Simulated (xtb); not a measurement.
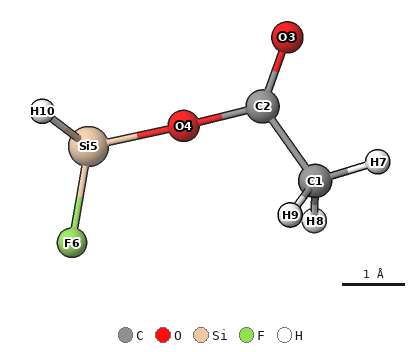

The structure as given in the input (ball-and-stick view, seen at a tilt; atoms are numbered from 1 in the order of the input). Bond lengths as drawn: C–C 1.51 Å, C–H 1.09 Å, C–O 1.20 to 1.35 Å, F–Si 1.60 Å, H–Si 1.46 Å and O–Si 1.64 Å.

Frequency calculation, with input and output: C2H4FO2Si (part 1 of 2)

The run: frequency calculation of C2H4FO2Si, multiplicity 2. Method and program: GFN1-xTB (xtb 6.7.1).

The geometry was optimised with GFN1-xTB.

The input (input.xyz):
```
10
C2H4FO2Si
C      0.05449500    -1.57087900    -0.03060000
C      0.74713300    -0.35301300    -0.58957700
O      1.74143100    -0.38499200    -1.25307400
O      0.11606400     0.79490200    -0.27385900
Si    -0.66780100     2.20824400    -0.00966800
F     -1.89468500     1.94882600     0.99024900
H      0.61531100    -2.46489100    -0.29238800
H     -0.95206200    -1.62937300    -0.44199900
H     -0.02205600    -1.48118200     1.05157400
H      0.26218100     2.93234900     0.84933300
```

File .CHRG:
```
0
```

File .UHF:
```
1
```

File input.inp:
```
$symmetry
   desy=0.01
$end
```

Launched with:
```bash
xtb input.xyz --gfn 1 --input input.inp --hess --parallel 1 > xtb.out 2> xtb.err
```

Output:
```
* xtb version 6.7.1
   ID    Z sym.   atoms
    1    6 C      1, 2
    2    8 O      3, 4
    3   14 Si     5
    4    9 F      6
    5    1 H      7-10

           -------------------------------------------------
          |                Calculation Setup                |
           -------------------------------------------------

          program call               : xtb input.xyz --gfn 1 --input input.inp --hess --parallel 1
          coordinate file            : input.xyz
          omp threads                :                     1

           -------------------------------------------------
          |                 G F N 1 - x T B                 |
           -------------------------------------------------

      * Hamiltonian:
        H0-scaling (s, p, d)           1.850000    2.250000    2.000000
        zeta-weighting                 0.000000
      * Dispersion:
        s8                             2.400000
        a1                             0.630000
        a2                             5.000000
        s9                             0.000000
      * Repulsion:
        kExp                           1.500000
        rExp                           1.000000
      * Coulomb:
        alpha                          2.000000
        third order                    atomic
        anisotropic                    false
      * Halogen bond correction:
        rad-scale                      1.300000
        damping                        0.440000

          ...................................................
          :                      SETUP                      :
          :.................................................:
          :  # basis functions                  38          :
          :  # atomic orbitals                  37          :
          :  # shells                           21          :
          :  # electrons                        35          :
          :  # halogen bonds                     0          :
          :  max. iterations                   250          :
          :  Hamiltonian                  GFN1-xTB          :
          :  restarted?                      false          :
          :  GBSA solvation                  false          :
          :  PC potential                    false          :
          :  electronic temp.          300.0000000     K    :
          :  accuracy                    1.0000000          :
          :  -> integral cutoff          0.2500000E+02      :
          :  -> integral neglect         0.1000000E-07      :
          :  -> SCF convergence          0.1000000E-05 Eh   :
          :  -> wf. convergence          0.2000000E-04 e    :
          :  Broyden damping             0.4000000          :
          :  net charge                          0          :
          :  unpaired electrons                  1          :
          ...................................................

 iter      E             dE          RMSdq      gap      omega  full diag
   1    -22.9007819 -0.229008E+02  0.801E+00    3.82       0.0  T
   2    -23.0229837 -0.122202E+00  0.465E+00    1.82       1.0  T
   3    -23.0234012 -0.417524E-03  0.209E+00    2.57       1.0  T
   4    -23.0340761 -0.106749E-01  0.196E-01    2.12       1.0  T
   5    -23.0343747 -0.298571E-03  0.717E-02    2.25       1.0  T
   6    -23.0343980 -0.232460E-04  0.184E-02    2.23       1.7  T
   7    -23.0344001 -0.213640E-05  0.597E-03    2.23       5.3  T
   8    -23.0344003 -0.228848E-06  0.828E-04    2.23      38.2  T
   9    -23.0344003 -0.681409E-08  0.106E-04    2.23     297.0  T
  10    -23.0344003 -0.695479E-10  0.682E-05    2.23     463.3  T

   *** convergence criteria satisfied after 10 iterations ***

         #    Occupation            Energy/Eh            Energy/eV
      -------------------------------------------------------------
         1        2.0000           -0.8348998             -22.7188
       ...           ...                  ...                  ...
        12        2.0000           -0.5442076             -14.8086
        13        2.0000           -0.5348397             -14.5537
        14        2.0000           -0.5304272             -14.4337
        15        2.0000           -0.5211450             -14.1811
        16        2.0000           -0.5015931             -13.6490
        17        2.0000           -0.4667091             -12.6998
        18        1.0000           -0.3448239              -9.3831 (HOMO)
        19                         -0.2630132              -7.1570 (LUMO)
        20                         -0.1727729              -4.7014
        21                         -0.1538884              -4.1875
        22                         -0.1344633              -3.6589
        23                         -0.0813608              -2.2139
       ...                                ...                  ...
        37                          1.3210964              35.9489
      -------------------------------------------------------------
                  HL-Gap            0.0818107 Eh            2.2262 eV
             Fermi-level           -0.3548425 Eh           -9.6558 eV

 SCC (total)                   0 d,  0 h,  0 min,  0.023 sec
 SCC setup                      ...        0 min,  0.000 sec (  0.783%)
 Dispersion                     ...        0 min,  0.000 sec (  0.330%)
 classical contributions        ...        0 min,  0.000 sec (  0.134%)
 integral evaluation            ...        0 min,  0.005 sec ( 23.516%)
 iterations                     ...        0 min,  0.007 sec ( 29.933%)
 molecular gradient             ...        0 min,  0.010 sec ( 43.602%)
 printout                       ...        0 min,  0.000 sec (  1.555%)

         :::::::::::::::::::::::::::::::::::::::::::::::::::::
         ::                     SUMMARY                     ::
         :::::::::::::::::::::::::::::::::::::::::::::::::::::
         :: total energy             -22.879709463517 Eh    ::
         :: gradient norm              0.000098749472 Eh/a0 ::
         :: HOMO-LUMO gap              2.226181727310 eV    ::
         ::.................................................::
         :: SCC energy               -23.034400333428 Eh    ::
         :: -> electrostatic           0.089894933243 Eh    ::
         :: repulsion energy           0.157878191882 Eh    ::
         :: dispersion energy         -0.003187321971 Eh    ::
         :: halogen bond corr.         0.000000000000 Eh    ::
         :: add. restraining           0.000000000000 Eh    ::
         :: total charge              -0.000000000000 e     ::
         :::::::::::::::::::::::::::::::::::::::::::::::::::::

           -------------------------------------------------
          |                Numerical Hessian                |
           -------------------------------------------------
step length          :   0.00500
SCC accuracy         :   0.30000
Hessian scale factor :   1.00000
frozen atoms in %    :   0.00000    0
RMS gradient         :   0.00010
estimated CPU  time      0.02 min

writing file <hessian>.

 projected vibrational frequencies (cm⁻¹)
eigval :       -0.00    -0.00     0.00     0.00     0.00     0.00
eigval :       33.07    76.77    81.58   145.22   213.78   378.56
eigval :      558.13   562.31   617.47   654.11   664.08   771.48
eigval :      981.13   998.77  1053.04  1214.68  1339.23  1433.06
eigval :     1434.16  1810.43  2092.69  3043.56  3091.05  3112.81
           -------------------------------------------------
          |                Property Printout                |
           -------------------------------------------------

    * Orbital Energies and Occupations

         #    Occupation            Energy/Eh            Energy/eV
      -------------------------------------------------------------
         1        2.0000           -0.8348998             -22.7188
       ...           ...                  ...                  ...
         6        2.0000           -0.6299892             -17.1429
         7        2.0000           -0.6074150             -16.5286
         8        2.0000           -0.6036651             -16.4266
         9        2.0000           -0.5695655             -15.4987
        10        2.0000           -0.5505911             -14.9823
        11        2.0000           -0.5493894             -14.9496
        12        2.0000           -0.5442077             -14.8086
        13        2.0000           -0.5348396             -14.5537
        14        2.0000           -0.5304272             -14.4337
        15        2.0000           -0.5211451             -14.1811
        16        2.0000           -0.5015930             -13.6490
        17        2.0000           -0.4667091             -12.6998
        18        1.0000           -0.3448239              -9.3831 (HOMO)
        19                         -0.2630138              -7.1570 (LUMO)
        20                         -0.1727729              -4.7014
        21                         -0.1538884              -4.1875
        22                         -0.1344633              -3.6589
        23                         -0.0813610              -2.2139
        24                         -0.0761352              -2.0717
        25                         -0.0456945              -1.2434
        26                         -0.0116288              -0.3164
        27                          0.0696772               1.8960
        28                          0.0934161               2.5420
        29                          0.0981100               2.6697
       ...                                ...                  ...
        37                          1.3210965              35.9489
      -------------------------------------------------------------
                  HL-Gap            0.0818100 Eh            2.2262 eV
             Fermi-level           -0.3548427 Eh           -9.6558 eV

  Mulliken/CM5 charges         n(s)   n(p)   n(d)
     1C    -0.13085 -0.27054   1.022  3.109  0.000
     2C     0.59385  0.64910   0.978  2.428  0.000
     3O    -0.50390 -0.54871   1.718  4.786  0.000
     4O    -0.37480 -0.41526   1.632  4.743  0.000
     5Si    0.47537  0.36660   1.265  1.423  0.837
     6F    -0.24154 -0.22046   1.771  5.471  0.000
     7H     0.05925  0.11471   0.941  0.000  0.000
     8H     0.06393  0.11914   0.936  0.000  0.000
     9H     0.06380  0.11906   0.936  0.000  0.000
    10H    -0.00512  0.08636   1.005  0.000  0.000

Wiberg/Mayer (AO) data.
largest (>0.10) Wiberg bond orders for each atom
```

Timing: the xtb run behind this (10 atoms in its input) took 1.3 s on one thread of Intel Xeon at 2.5 GHz (Skylake/Cascade Lake). The host was shared, so the time is rough.
